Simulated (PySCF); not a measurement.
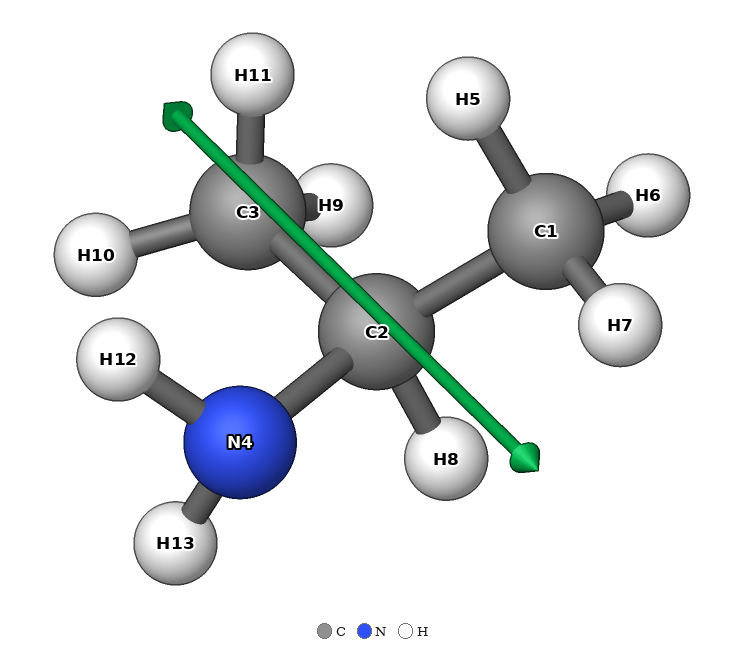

The double arrow shows the direction of the transition dipole to excited singlet state 1 (its length means nothing). Geometry: a frame of a GFN2-xTB molecular-dynamics simulation, not a minimum. Method: TDDFT PBE0/def2-SVPD, vertical, gas phase, core orbitals frozen in the response (PySCF 2.14.0).

Question. Give its energy, strength and character.

Answer. 5.98 eV (207 nm), oscillator strength 0.033, mainly HOMO → LUMO (weight 0.92); transition dipole 1.20 D.

Run time: the TDDFT PBE0/def2-SVPD run behind this (13 atoms in its input) took 26 s on one thread (processor not recorded).
